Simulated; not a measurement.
Geometry relaxation of Ga$_{31}$BiSb$_{31}$ (part 1 of 3)

Ga$_{31}$BiSb$_{31}$ (defect cell, 63 atoms in the cell), computed with DFT, PBEsol, PAW, plane waves.

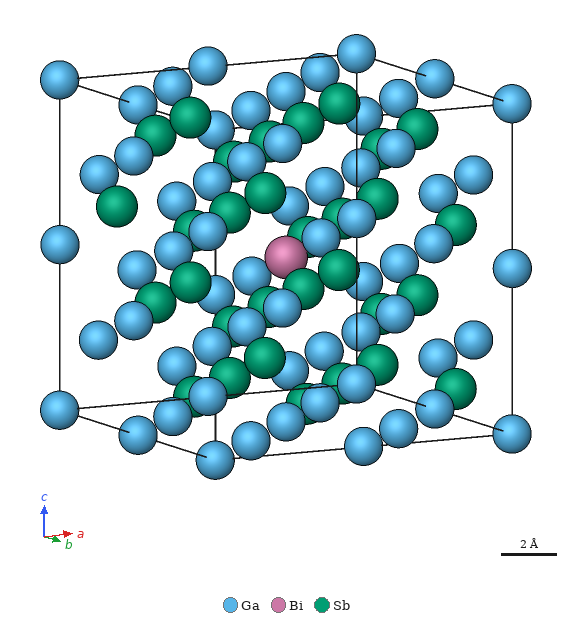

Fig. 1: The input geometry (spheres-only view of the cell of the calculation, seen at an oblique angle). An atom can appear more than once, as a periodic image.

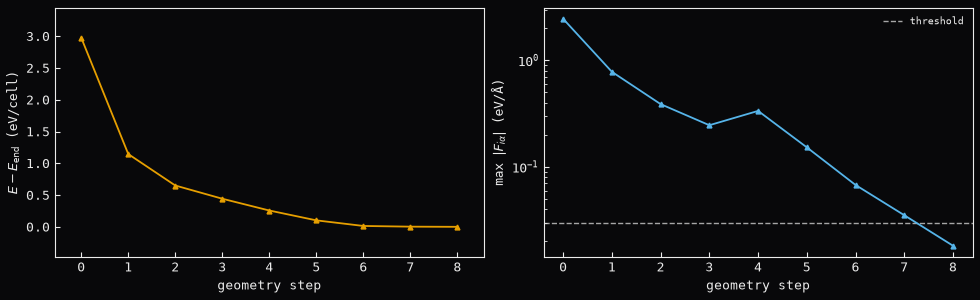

Fig. 2: Progress of the relaxation, step by step (the first geometry is step 0 here and step 1 in the log).

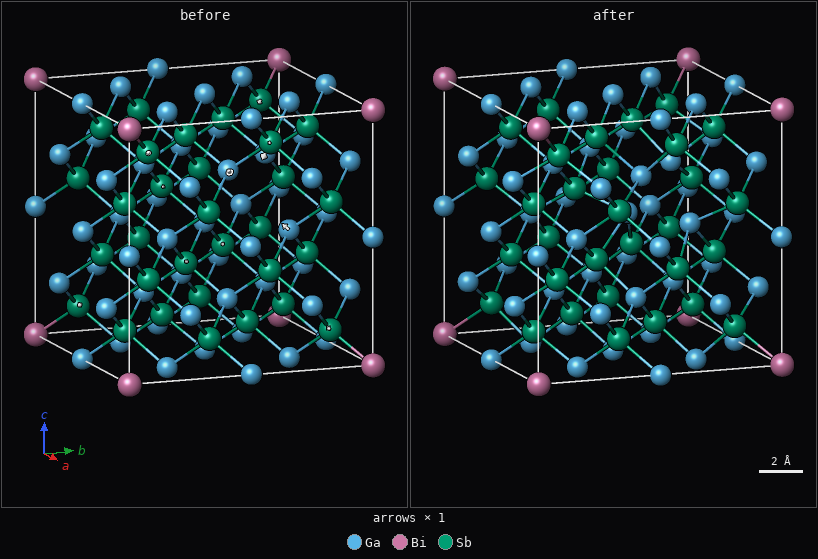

Fig. 3: Before (left) and after (right) the relaxation, at one scale (ball-and-stick view of the cell of the calculation (origin shifted), seen slightly off an axis). The white arrows give the displacements, at true length. The energy falls by 2.976 eV per cell of the calculation in 8 geometry steps. The largest force component goes from 2.5 to 0.018 eV/Å. The atom that moves furthest is Ga1 (0.89 Å). Largest moves by element: Ga 0.89 Å, Sb 0.33 Å, Bi 0.03 Å. The cell doesn't change. Among the contacts that change: Bi32–Sb50 2.607 → 2.950 Å, Bi32–Sb60 2.620 → 2.949 Å, Bi32–Sb41 2.661 → 2.949 Å, Bi32–Sb39 2.661 → 2.929 Å. Among the angles that change: Ga1–Sb46–Ga14 108.4° → 129.7°, Sb46–Ga1–Sb53 110.3° → 89.5°, Sb46–Ga1–Sb59 109.6° → 89.7°. (Atoms are counted from 1 in the order of the input.)

The input that produced these results follows, with the program's output.

## Input
```yaml
crystal:
  lattice:
    - [12.226787, 0.000000, 0.000000]
    - [0.000000, 12.226787, 0.000000]
    - [0.000000, 0.000000, 12.226787]
  atoms:
    - { symbol: Ga, position: [0.999686, 0.999280, 0.999657], spin: 0.111 }
    - { symbol: Ga, position: [0.999566, 0.001582, 0.501232] }
    - { symbol: Ga, position: [0.000529, 0.501556, 0.999852] }
    - { symbol: Ga, position: [0.998056, 0.499836, 0.500361] }
    - { symbol: Ga, position: [0.500775, 0.997092, 0.001435] }
    - { symbol: Ga, position: [0.498259, 0.001284, 0.501187] }
    - { symbol: Ga, position: [0.500189, 0.499402, 0.000386] }
    - { symbol: Ga, position: [0.248509, 0.252108, 0.998895], spin: 0.111 }
    - { symbol: Ga, position: [0.251751, 0.251939, 0.500136] }
    - { symbol: Ga, position: [0.249912, 0.751399, 0.001093] }
    - { symbol: Ga, position: [0.254315, 0.749210, 0.498840] }
    - { symbol: Ga, position: [0.746850, 0.248047, 0.000359] }
    - { symbol: Ga, position: [0.748326, 0.251872, 0.500293] }
    - { symbol: Ga, position: [0.747982, 0.750670, 0.998083] }
    - { symbol: Ga, position: [0.749835, 0.752369, 0.498517] }
    - { symbol: Ga, position: [0.248124, 0.002177, 0.251394], spin: 0.111 }
    - { symbol: Ga, position: [0.250657, 0.997115, 0.749114] }
    - { symbol: Ga, position: [0.250045, 0.502321, 0.249278] }
    - { symbol: Ga, position: [0.251536, 0.500716, 0.748050] }
    - { symbol: Ga, position: [0.750203, 0.999772, 0.249454] }
    - { symbol: Ga, position: [0.750012, 0.001712, 0.748079] }
    - { symbol: Ga, position: [0.751636, 0.502431, 0.252822] }
    - { symbol: Ga, position: [0.752212, 0.499822, 0.749474] }
    - { symbol: Ga, position: [0.998583, 0.250714, 0.249921], spin: 0.111 }
    - { symbol: Ga, position: [0.002252, 0.249129, 0.750572] }
    - { symbol: Ga, position: [0.000312, 0.751346, 0.246727] }
    - { symbol: Ga, position: [0.000020, 0.751185, 0.746272] }
    - { symbol: Ga, position: [0.499569, 0.249677, 0.250318] }
    - { symbol: Ga, position: [0.497851, 0.251677, 0.750536] }
    - { symbol: Ga, position: [0.498430, 0.748315, 0.252192] }
    - { symbol: Ga, position: [0.499010, 0.751568, 0.751029] }
    - { symbol: Bi, position: [0.500711, 0.499959, 0.498415], spin: 0.111 }
    - { symbol: Sb, position: [0.125109, 0.128249, 0.625980] }
    - { symbol: Sb, position: [0.124913, 0.624489, 0.125170] }
    - { symbol: Sb, position: [0.124363, 0.625517, 0.627923] }
    - { symbol: Sb, position: [0.625809, 0.123663, 0.126836] }
    - { symbol: Sb, position: [0.626994, 0.124496, 0.626230] }
    - { symbol: Sb, position: [0.623286, 0.626764, 0.125773] }
    - { symbol: Sb, position: [0.623960, 0.626995, 0.625024], spin: 0.111 }
    - { symbol: Sb, position: [0.375546, 0.376255, 0.124630] }
    - { symbol: Sb, position: [0.377765, 0.371606, 0.623990], spin: 0.111 }
    - { symbol: Sb, position: [0.372886, 0.874798, 0.121870] }
    - { symbol: Sb, position: [0.376893, 0.875975, 0.626713] }
    - { symbol: Sb, position: [0.874766, 0.373169, 0.124156] }
    - { symbol: Sb, position: [0.875777, 0.372480, 0.626644] }
    - { symbol: Sb, position: [0.876407, 0.872691, 0.126461] }
    - { symbol: Sb, position: [0.876228, 0.873739, 0.623358] }
    - { symbol: Sb, position: [0.373514, 0.128364, 0.376511] }
    - { symbol: Sb, position: [0.373887, 0.125334, 0.874797] }
    - { symbol: Sb, position: [0.376248, 0.622934, 0.376527], spin: 0.111 }
    - { symbol: Sb, position: [0.379675, 0.624279, 0.877882] }
    - { symbol: Sb, position: [0.874751, 0.124540, 0.373528] }
    - { symbol: Sb, position: [0.876581, 0.124112, 0.877270] }
    - { symbol: Sb, position: [0.877026, 0.625310, 0.372921] }
    - { symbol: Sb, position: [0.874893, 0.629211, 0.876814] }
    - { symbol: Sb, position: [0.125355, 0.375843, 0.372328] }
    - { symbol: Sb, position: [0.126323, 0.373487, 0.877330] }
    - { symbol: Sb, position: [0.125091, 0.874416, 0.375780] }
    - { symbol: Sb, position: [0.128160, 0.874821, 0.874523] }
    - { symbol: Sb, position: [0.623639, 0.375875, 0.374251], spin: 0.111 }
    - { symbol: Sb, position: [0.624744, 0.373801, 0.876313] }
    - { symbol: Sb, position: [0.624286, 0.874701, 0.373984] }
    - { symbol: Sb, position: [0.625199, 0.875426, 0.874029] }
  symmetry: { detect: false }
kpoints:
  mp_grid: { grid: [1, 1, 1], shift: [0.25, 0.25, 0.25] }
hamiltonian:
  xc: pbesol
magnetization:
  spin_polarized: true
scf:
  occupations: { method: fermi_dirac, width: 0.01 }
relax:
  f_tol: 0.03
  max_steps: 80
  escape_saddle: false
  adjacent_minimum: "off"
output:
  forces: true
  eigenvalues: true
  populations: true
  write_density: true
  write_potential: true
  elf: true
  volumetric_format: npy
```

Command:
```bash
dft run in.yaml --threads 4 --pin off --max-ram 42750MiB --runs-dir r --events-out ev --progress --plain --backend cuda --devices 0, --max-vram 37GiB
```

## The program's output
```
Pseudopotentials: kind: paw
Functional definition: PBEsol
  exchange = pbesol_x
  correlation = pbesol_c
Crystal: 63 atoms, lattice volume = 1827.835 Å³
Basis set: ecut = 420 eV, 35729 PW (Γ), exchange–correlation on 180×180×180 points (8 copies of the dense FFT grid, shifted against one another)
Bands: 531, of which v1, the nominal top of the filled ones, is band 442 counted from 1 (441 counted from 0)
Symmetry: 1 space group operations
k-points: 1
Non-local potential: Ga, projectors of the file, l = 0: 2, l = 1: 2, l = 2: 3, l = 3: 1
Non-local potential: Bi, projectors of the file, l = 0: 2, l = 1: 2, l = 2: 2, l = 3: 2
Non-local potential: Sb, projectors of the file, l = 0: 2, l = 1: 2, l = 2: 2, l = 3: 2
PAW form: soft (Blöchl's): semilocal exchange-correlation on the pseudo side does not see the compensation charge
PAW frozen core: Ga, regenerated for the run's functional, and the local potential with it (the file was generated under x = pbe(κ = 0.804, μ = 0.2195149727645171), c = pbe(β = 0.06672455060314922))
PAW frozen core: Bi, regenerated for the run's functional, and the local potential with it (the file was generated under x = pbe(κ = 0.804, μ = 0.2195149727645171), c = pbe(β = 0.06672455060314922))
PAW frozen core: Sb, regenerated for the run's functional, and the local potential with it (the file was generated under x = pbe(κ = 0.804, μ = 0.2195149727645171), c = pbe(β = 0.06672455060314922))
PAW one-centre angular grid: Ga, 590 points (default); XC on 64 Gauss nodes
PAW one-centre angular grid: Bi, 590 points (default); XC on 64 Gauss nodes
PAW one-centre angular grid: Sb, 590 points (default); XC on 64 Gauss nodes
Initial density: superposition of atomic densities (chi_scale 0.1, normalization cell)
Starting moments: Σ|m| = 0.999 μB on 9 of 63 sites
Initial wavefunctions: pseudopotential atomic-orbital guess
Functional: x = pbesol(κ = 0.804, μ = 0.12345679012345678), c = pbesol(β = 0.046)
iter 1 solved again at ethr=1.62e-3 eV; its pass at ethr=3.10e-3 eV (dr2=1.43e1 eV) is discarded
SCF iter   1: F=—  HF=-326935.445012 eV  |F-HF|=—  |Δ(HF+E_count)|=         —  Δρ=1.34e-2 (↑1.34e-2 ↓1.32e-2)  dr2=1.43e1  dr2_m=1.40e-1  M=0.274 μB ∫|m|=0.299 μB  β_m=0.30  ethr=1.62e-3  ⟨swp⟩=2.0  Hψ=5037  notcnv=0
preconditioner: auto → Kerker (q_TF=auto, 2.417 Å⁻¹)  [metal: Δε(μ)=0.011 eV  Ē_g=13.264 eV  σ=0.010 eV  W_gap=0.27  n_scr=460 (ndim 8)  ℏωp=20.6 eV  f_vac=0.016  D(μ)=46.24/eV (n_scr^D=304)]
spin=Collinear: Kerker preconditioning applied to the charge; magnetization (m = ρ↑ − ρ↓) channel mixes plain (no charge-response kernel on spin).
SCF iter   2: F=—  HF=-326934.286710 eV  |F-HF|=—  |Δ(HF+E_count)|=    1.16e0  Δρ=1.04e-2 (↑1.04e-2 ↓1.04e-2)  dr2=9.42e0  dr2_m=6.96e-2  M=0.310 μB ∫|m|=0.332 μB  β_m=0.30  ethr=1.62e-3  ⟨swp⟩=1.0  Hψ=1062  notcnv=0
SCF iter   3: F=—  HF=-326932.872474 eV  |F-HF|=—  |Δ(HF+E_count)|=    1.41e0  Δρ=3.40e-3 (↑2.57e-3 ↓3.40e-3)  dr2=1.04e0  dr2_m=3.73e-2  M=0.260 μB ∫|m|=0.290 μB  β_m=0.30  ethr=1.07e-3  ⟨swp⟩=5.0  Hψ=2183  notcnv=0
SCF iter   4: F=—  HF=-326932.690390 eV  |F-HF|=—  |Δ(HF+E_count)|=   1.82e-1  Δρ=2.43e-3 (↑1.76e-3 ↓2.43e-3)  dr2=5.78e-1  dr2_m=2.45e-2  M=0.574 μB ∫|m|=0.602 μB  β_m=0.30  ethr=1.18e-4  ⟨swp⟩=2.0  Hψ=1798  notcnv=0  defer=166
SCF iter   5: F=—  HF=-326932.666908 eV  |F-HF|=—  |Δ(HF+E_count)|=   2.35e-2  Δρ=1.65e-3 (↑1.65e-3 ↓1.30e-3)  dr2=1.08e-1  dr2_m=1.91e-2  M=0.857 μB ∫|m|=0.889 μB  β_m=0.30  ethr=6.55e-5  ⟨swp⟩=4.0  Hψ=1490  notcnv=0  defer=166
SCF iter   6: F=—  HF=-326932.687043 eV  |F-HF|=—  |Δ(HF+E_count)|=   2.01e-2  Δρ=1.27e-3 (↑1.27e-3 ↓1.09e-3)  dr2=5.71e-2  dr2_m=1.47e-2  M=0.954 μB ∫|m|=0.999 μB  β_m=0.30  ethr=1.22e-5  ⟨swp⟩=2.0  Hψ=1041  notcnv=0  defer=166
SCF iter   7: F=—  HF=-326932.716395 eV  |F-HF|=—  |Δ(HF+E_count)|=   2.94e-2  Δρ=9.63e-4 (↑9.63e-4 ↓6.17e-4)  dr2=1.73e-2  dr2_m=8.40e-3  M=0.947 μB ∫|m|=1.003 μB  β_m=0.30  ethr=6.47e-6  ⟨swp⟩=2.0  Hψ=1470  notcnv=0  defer=166
SCF iter   8: F=—  HF=-326932.723571 eV  |F-HF|=—  |Δ(HF+E_count)|=   7.18e-3  Δρ=6.56e-4 (↑6.13e-4 ↓6.56e-4)  dr2=4.05e-3  dr2_m=6.37e-3  M=0.990 μB ∫|m|=1.062 μB  β_m=0.30  ethr=1.96e-6  ⟨swp⟩=2.0  Hψ=2038  notcnv=0  defer=166
Mixer restart at iter 8: flushing history
spin-set hold released at iteration 8 (site moments contracting): the magnetisation degrees of freedom join the quasi-Newton model from the next iteration; the mixer history was flushed
SCF iter   9: F=—  HF=-326932.731085 eV  |F-HF|=—  |Δ(HF+E_count)|=   7.51e-3  Δρ=5.19e-4 (↑4.76e-4 ↓5.19e-4)  dr2=3.67e-3  dr2_m=3.90e-3  M=0.996 μB ∫|m|=1.079 μB  β_m=0.65  ethr=4.59e-7  ⟨swp⟩=2.5  Hψ=1161  notcnv=0  defer=166
preconditioner: auto → Resta (q_TF=auto, 2.417 Å⁻¹)  ε∞=3.3  [insulator: Δε(μ)=0.106 eV  Ē_g=13.536 eV  σ=0.010 eV  W_gap=0.99  n_scr=460 (ndim 8)  ℏωp=20.6 eV  f_vac=0.072  D(μ)=1.20/eV (n_scr^D=0)  ε∞_Penn≈3.3]
spin=Collinear: Resta preconditioning applied to the charge; magnetization (m = ρ↑ − ρ↓) channel mixes plain (no charge-response kernel on spin).
SCF iter  10: F=—  HF=-326932.743679 eV  |F-HF|=—  |Δ(HF+E_count)|=   1.26e-2  Δρ=9.28e-5 (↑9.28e-5 ↓7.87e-5)  dr2=9.28e-4  dr2_m=5.27e-5  M=1.000 μB ∫|m|=1.122 μB  β_m=0.62  ethr=4.16e-7  ⟨swp⟩=3.5  Hψ=1625  notcnv=0  defer=166
SCF iter  11: F=—  HF=-326932.743906 eV  |F-HF|=—  |Δ(HF+E_count)|=   2.27e-4  Δρ=4.16e-5 (↑4.16e-5 ↓3.71e-5)  dr2=1.84e-4  dr2_m=1.02e-5  M=1.000 μB ∫|m|=1.125 μB  β_m=0.70  ethr=1.05e-7  ⟨swp⟩=2.0  Hψ=1626  notcnv=0  defer=166
SCF iter  12: F=—  HF=-326932.743955 eV  |F-HF|=—  |Δ(HF+E_count)|=   4.88e-5  Δρ=1.92e-5 (↑1.74e-5 ↓1.92e-5)  dr2=7.53e-5  dr2_m=1.62e-6  M=1.000 μB ∫|m|=1.125 μB  β_m=0.76  ethr=2.08e-8  ⟨swp⟩=2.0  Hψ=1183  notcnv=0  defer=166
SCF iter  13: F=-326932.743962 eV  HF=-326932.743973 eV  |F-HF|=1.03e-5  |Δ(HF+E_count)|=   1.79e-5  Δρ=8.21e-6 (↑6.66e-6 ↓8.21e-6)  dr2=1.72e-5  dr2_m=1.07e-7  M=1.000 μB ∫|m|=1.124 μB  ethr=2.55e-9  ⟨swp⟩=19.0  Hψ=11452  notcnv=0
SCF 1 converged in 13 iterations: F = -326932.743962 eV  dr2 = 1.72e-5
  greatest PAW one-centre occupation: 0.997 electrons in one spin orbital (limit 2), on the Sb atom at site 49 (counted from 0), in its partial waves of l = 2
relax step   1: F+E_penalty+E_count = -326932.74396242 eV  Δ(F+E_penalty+E_count) = +0.000e0 eV  max|allowed force component| = 2.452e0 eV/Å  Δτ_max = 0.0000 Å  (13 SCF iters, dr2 threshold 2.25e-5 eV, accepted)
Initial density: handed on by an earlier stage of this run
Starting moments: Σ|m| = 0.999 μB on 9 of 63 sites; this step starts from the density that it was given
Initial wavefunctions: those handed on with the density
iter 1 solved again at ethr=2.11e-5 eV; its pass at ethr=3.10e-3 eV (dr2=1.87e-1 eV) is discarded
```

The PBEsol relaxation behind this (63 atoms in its input) took 29 s (wall time) on one NVIDIA H100 GPU, with 4 threads of AMD EPYC 7R13. The host was shared, so the time is rough. The program was a development build.
